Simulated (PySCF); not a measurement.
## CH5GaO: geometry relaxation (part 1 of 2)

The run: geometry relaxation of CH5GaO. Method and program: RKS PBE0-D4/def2-TZVP, density fitting (PySCF 2.14.0).

The geometry is a transition state displaced along its imaginary mode. The reaction was set up to form H2–H4 and to break Ga1–H2 and O3–H4 (atoms counted from 1 in the order of the input); sticks are drawn by distance alone.

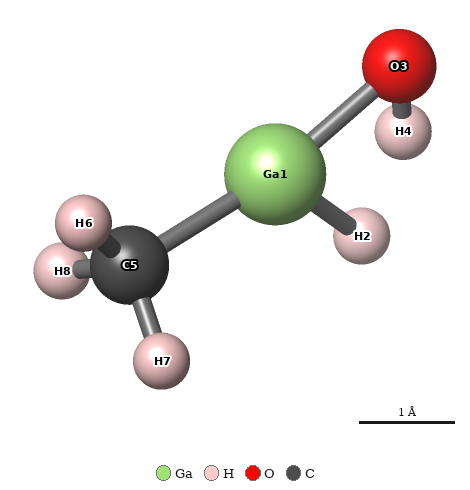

Figure 1. The structure as given in the input (ball-and-stick view, seen at a tilt; atoms are numbered from 1 in the order of the input). Sticks mark near contacts.

Input:
```python
import json, numpy as np
from pyscf import gto, scf, dft, mp, cc
EV, BOHR = 27.211386245988, 0.529177210903
mol = gto.M(atom="""
Ga 0.267780 -0.532740 0.146580
H -1.050696 -1.626679 -0.523423
O 0.834952 -2.165338 0.441248
H -0.019332 -2.211477 -0.022021
C 0.050536 1.367016 0.020382
H 0.866514 1.948452 0.438795
H -0.879808 1.611933 0.537746
H -0.069946 1.608733 -1.039107
""", basis="def2-tzvp", charge=0, spin=0, max_memory=7225, verbose=0)
def mean_field(mol, dm=None):
    mf = dft.RKS(mol, xc="pbe0").density_fit()
    mf.conv_tol = 1e-9; mf.grids.level = 4
    mf.kernel(dm0=dm)
    if not mf.converged: mf = mf.newton().run(mf.mo_coeff, mf.mo_occ)
    assert mf.converged
    return mf
def d4(mol):
    from pyscf.dispersion.dftd4 import DFTD4Dispersion
    real = gto.M(atom=[(mol.atom_pure_symbol(i), mol.atom_coord(i)) for i in range(8)], unit='B', charge=mol.charge, spin=None, basis='def2-svp', verbose=0)
    r = DFTD4Dispersion(real, xc="pbe0", atm=True).get_dispersion(grad=True); return r["energy"], r["gradient"]
def energy_and_gradient(mol, dm=None):
    mf = mean_field(mol, dm); e, g = d4(mol)
    return mf, (mf.e_tot + e) * EV, (mf.nuc_grad_method().kernel()[:8] + g) * EV / BOHR
out = {}
# rational-function steps on a BFGS-updated Hessian; the first Hessian (eV/A^2) comes from GFN2-xTB
H = np.load("h0.npy"); x = mol.atom_coords(unit="A").ravel(); dm = old = None; trust = 0.2; steps = []
for it in range(90):
    mol.set_geom_(x.reshape(-1, 3), unit="A"); mf, e, g = energy_and_gradient(mol, dm); g = g.ravel(); dm = mf.make_rdm1()
    print(f"relax step {it + 1}: E = {e:.6f} eV, largest force component {abs(g).max():.4f} eV/A", flush=True); steps.append([e, x.reshape(-1, 3).tolist(), (-g).reshape(-1, 3).tolist()])
    if abs(g).max() < 0.008: out['converged'] = True; break
    if old is not None:
        s, z = x - old[0], g - old[1]
        if s @ z > 1e-8: H = H + np.outer(z, z) / (s @ z) - np.outer(H @ s, H @ s) / (s @ H @ s)
        trust = max(0.03, trust / 2) if e > old[2] + 1e-4 else min(0.35, trust * 1.3)
    w, V = np.linalg.eigh(H); w = np.maximum(abs(w), 0.08); f = V.T @ g; M = np.diag(np.append(w, 0.0)); M[-1, :-1] = M[:-1, -1] = f
    dx = V @ (-f / (w - np.linalg.eigvalsh(M)[0])); big = np.linalg.norm(dx.reshape(-1, 3), axis=1).max(); dx *= min(1, trust / big)
    old = (x, g, e); x = x + dx
out.update(energy=e, forces=steps[-1][2], positions=steps[-1][1], steps=steps)
out['s2'] = mf.spin_square()[0]; out['nelec'] = mol.nelec
print(f"Total energy {out['energy']:.6f} eV, <S^2> {out['s2']:.4f}")
json.dump(out, open("out.json", "w"), default=float)
```

Command:
```bash
OMP_NUM_THREADS=4 python run.py
```

Log:
```
relax step 1: E = -55533.202205 eV, largest force component 2.6116 eV/A
relax step 2: E = -55534.015332 eV, largest force component 1.9576 eV/A
relax step 3: E = -55534.131452 eV, largest force component 3.8126 eV/A
relax step 4: E = -55534.769605 eV, largest force component 1.0698 eV/A
relax step 5: E = -55534.559082 eV, largest force component 3.8507 eV/A
relax step 6: E = -55535.059059 eV, largest force component 1.6074 eV/A
relax step 7: E = -55535.100815 eV, largest force component 0.8698 eV/A
relax step 8: E = -55535.136506 eV, largest force component 2.1462 eV/A
relax step 9: E = -55534.506630 eV, largest force component 6.2373 eV/A
relax step 10: E = -55535.186672 eV, largest force component 2.4917 eV/A
relax step 11: E = -55535.054847 eV, largest force component 1.5681 eV/A
relax step 12: E = -55535.186709 eV, largest force component 2.0211 eV/A
relax step 13: E = -55535.106800 eV, largest force component 3.6601 eV/A
relax step 14: E = -55535.262938 eV, largest force component 1.0331 eV/A
relax step 15: E = -55535.244857 eV, largest force component 0.8906 eV/A
relax step 16: E = -55535.269154 eV, largest force component 0.6113 eV/A
relax step 17: E = -55535.290961 eV, largest force component 0.2787 eV/A
relax step 18: E = -55535.289523 eV, largest force component 0.6180 eV/A
relax step 19: E = -55535.296603 eV, largest force component 0.3407 eV/A
relax step 20: E = -55535.300640 eV, largest force component 0.1763 eV/A
relax step 21: E = -55535.302889 eV, largest force component 0.0790 eV/A
relax step 22: E = -55535.304219 eV, largest force component 0.0816 eV/A
relax step 23: E = -55535.305036 eV, largest force component 0.0477 eV/A
relax step 24: E = -55535.305186 eV, largest force component 0.0311 eV/A
relax step 25: E = -55535.305233 eV, largest force component 0.0212 eV/A
relax step 26: E = -55535.305255 eV, largest force component 0.0112 eV/A
relax step 27: E = -55535.305275 eV, largest force component 0.0071 eV/A
```

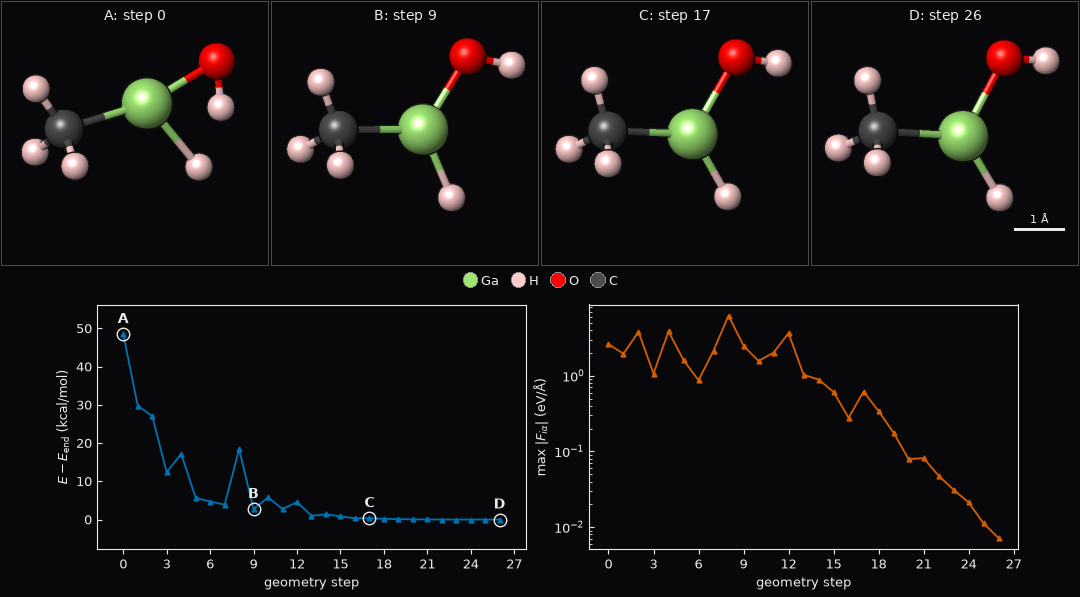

Figure 2. Frames of the relaxation (ball-and-stick view, seen at a tilt) above the curves, on which the letters mark them (the first geometry is step 0 here and step 1 in the log).

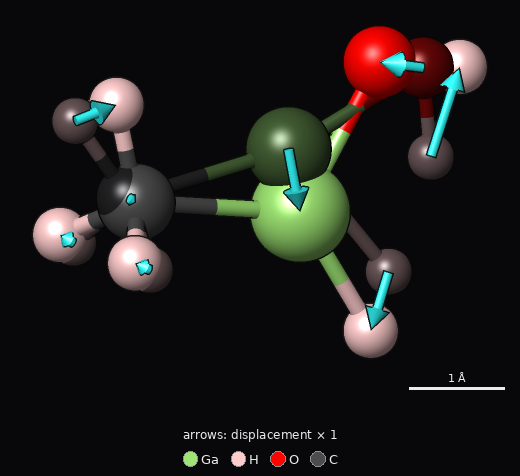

Figure 3. Start (faint) and end (solid) with the displacements as teal arrows, at true length (ball-and-stick view, seen at a tilt). The two geometries are laid on each other by the best rigid fit. The energy falls by 48.5 kcal/mol in 26 geometry steps. Largest force component: 2.6 eV/Å at the start, 0.0071 eV/Å at the end. The atom that moves furthest after the best rigid fit is H4 (0.99 Å). Largest moves by element: H 0.99 Å, Ga 0.70 Å, O 0.51 Å, C 0.10 Å. Among the contacts that change: Ga1–H2 1.840 → 1.569 Å, Ga1–O3 1.753 → 1.794 Å, Ga1–C5 1.916 → 1.953 Å, O3–H4 0.973 → 0.959 Å. Among the angles that change: O3–Ga1–C5 166.1° → 114.2°, Ga1–O3–H4 71.3° → 114.1°, H2–Ga1–O3 74.9° → 116.4°. (Atoms are counted from 1 in the order of the input.)

```
Total energy -55535.305275 eV, <S^2> 0.0000
```

Trajectory as extended XYZ (Å, eV, eV/Å), 26 of the 27 frames kept, from step=1 to step=27:
```
8
Properties=species:S:1:pos:R:3:forces:R:3 step=1 energy=-55533.20221
Ga    0.2678   -0.5327    0.1466   -1.7162   0.4438  -0.8629
H    -1.0507   -1.6267   -0.5234   -0.2788   1.6929  -0.1619
O     0.8350   -2.1653    0.4412    2.0517   0.0476   1.0290
H    -0.0193   -2.2115   -0.0220   -0.4740  -2.6116  -0.2373
C     0.0505    1.3670    0.0204    0.3222   0.3297   0.1540
H     0.8665    1.9485    0.4388    0.0539   0.1485   0.0265
H    -0.8798    1.6119    0.5377    0.0252  -0.0099  -0.0082
H    -0.0699    1.6087   -1.0391    0.0165  -0.0406   0.0608
8
Properties=species:S:1:pos:R:3:forces:R:3 step=2 energy=-55534.01533
Ga    0.0966   -0.5583    0.0546    0.4526   0.7532   0.2376
H    -0.9900   -1.4601   -0.4930   -1.9576   0.1672  -1.0017
O     0.8726   -2.1370    0.4562    0.0518   0.3044  -0.0139
H     0.0343   -2.4012    0.0118    1.2111  -1.5220   0.6469
C     0.0571    1.3649    0.0245    0.0124   0.1753  -0.0087
H     0.8743    1.9406    0.4446    0.1339  -0.0333   0.0684
H    -0.8760    1.6267    0.5344    0.0697   0.0870  -0.0232
H    -0.0688    1.6243   -1.0329    0.0264   0.0685   0.0951
8
Properties=species:S:1:pos:R:3:forces:R:3 step=3 energy=-55534.13145
Ga    0.0304   -0.5130    0.0303   -0.2637  -2.1328  -0.1839
H    -1.1794   -1.4980   -0.5967    0.0828   1.1990   0.0630
O     0.9419   -2.0706    0.4847   -3.5340  -1.1564  -1.8184
H     0.1001   -2.6501    0.0480    3.8126   2.0208   1.9770
C     0.0918    1.4248    0.0451   -0.3771  -0.3535  -0.1673
H     0.9110    1.9999    0.4593    0.1530  -0.1568   0.0832
H    -0.8509    1.6626    0.5479    0.0831   0.2905  -0.0075
H    -0.0449    1.6444   -1.0183    0.0420   0.2902   0.0544
8
Properties=species:S:1:pos:R:3:forces:R:3 step=4 energy=-55534.76961
Ga    0.0008   -0.5779    0.0126   -0.1844  -0.7924  -0.0909
H    -1.3096   -1.2186   -0.6685    0.0308   0.3435   0.0087
O     0.8363   -2.1779    0.4538   -0.9812   1.0698  -0.5823
H     0.0947   -2.6570    0.0282    0.8974  -0.3262   0.5256
C     0.1365    1.3798    0.0676    0.0833  -0.2188   0.0841
H     1.0034    1.8746    0.5100   -0.1005  -0.1685  -0.0442
H    -0.7824    1.6949    0.5754    0.1372   0.0466   0.0552
H     0.0197    1.6825   -0.9784    0.1173   0.0471   0.0443
8
Properties=species:S:1:pos:R:3:forces:R:3 step=5 energy=-55534.55908
Ga   -0.2680   -0.6394   -0.1650    3.8507   2.1454   1.9718
H    -1.4071   -1.2288   -0.6903   -3.2493  -1.5186  -1.5580
O     0.8627   -2.0038    0.4109   -2.2382  -0.2278  -1.0493
H     0.1973   -2.7010    0.1242    1.7059   0.6603   0.7562
C     0.1233    1.3300    0.0631    0.6015   0.5272   0.0935
H     1.1235    1.5767    0.5913   -1.6886  -0.4385  -0.9090
H    -0.7217    1.8261    0.6099    0.7093  -0.5473  -0.1495
H     0.0893    1.8429   -0.9424    0.3086  -0.6010   0.8448
8
Properties=species:S:1:pos:R:3:forces:R:3 step=6 energy=-55535.05906
Ga   -0.1755   -0.6329   -0.1119    0.0307   1.6074   0.1265
H    -1.4998   -1.0862   -0.7314   -0.6495  -0.2567  -0.3452
O     0.8071   -2.0186    0.3847   -0.7651  -1.2770  -0.3321
H     0.1693   -2.7241    0.1051    1.2603   0.4477   0.5607
C     0.1664    1.3096    0.0835    0.1058   0.2232  -0.0822
H     1.1008    1.6378    0.5715   -0.3776  -0.2790  -0.2142
H    -0.6867    1.7543    0.6264    0.2670  -0.2357  -0.0556
H     0.1179    1.7633   -0.9259    0.1286  -0.2304   0.3431
8
Properties=species:S:1:pos:R:3:forces:R:3 step=7 energy=-55535.10081
Ga   -0.2661   -0.5927   -0.0314    0.5305  -0.3750  -0.1817
H    -1.5308   -1.0909   -0.8664    0.1284   0.0644   0.2048
O     0.7452   -2.0357    0.5300   -0.8554   0.8698  -0.6233
H     0.2879   -2.7208    0.0231    0.3375  -0.2508   0.3821
C     0.1746    1.3247    0.0865   -0.2187  -0.3469   0.4160
H     1.1042    1.6261    0.5656    0.0055  -0.1826   0.0726
H    -0.6708    1.7703    0.6210    0.0960   0.1603  -0.0025
H     0.1562    1.7206   -0.9236   -0.0238   0.0612  -0.2670
8
Properties=species:S:1:pos:R:3:forces:R:3 step=8 energy=-55535.13651
Ga   -0.2263   -0.5807   -0.1967   -0.4073  -0.6716   0.3612
H    -1.7133   -0.9635   -0.7439    0.6617   0.0096   0.1147
O     0.8158   -2.0194    0.2760    0.2455   2.1462  -0.1047
H     0.2621   -2.7592    0.1446   -0.7267  -1.4838  -0.2023
C     0.1875    1.3014    0.1104    0.3904  -0.2091  -0.0657
H     1.1448    1.5367    0.5763    0.0051  -0.1166  -0.0930
H    -0.6060    1.7278    0.7180   -0.2051   0.0454   0.0625
H     0.1365    1.7587   -0.8763    0.0369   0.2791  -0.0727
8
Properties=species:S:1:pos:R:3:forces:R:3 step=9 energy=-55534.50663
Ga   -0.2528   -0.5910   -0.2403   -2.4466   1.0488  -0.4928
H    -1.7607   -0.7664   -0.8012    0.5094  -0.3552   0.0573
O     0.8025   -1.8708    0.1951   -0.9787  -6.2373   1.1448
H     0.3023   -2.8770    0.3118    2.2988   4.6660  -0.7146
C     0.1751    1.2305    0.1142    0.7311   1.0047  -0.6966
H     1.1129    1.4082    0.6269    0.2434  -0.0085   0.1133
H    -0.6135    1.7221    0.6725   -0.3070   0.0018   0.1073
H     0.2353    1.7447   -0.8697   -0.0494  -0.1210   0.4810
```

Cost: the PBE0-D4/def2-TZVP run behind this (8 atoms in its input) needed 3 min on 4 threads of Arm Neoverse V2. The host was shared with other jobs, which can slow a run.
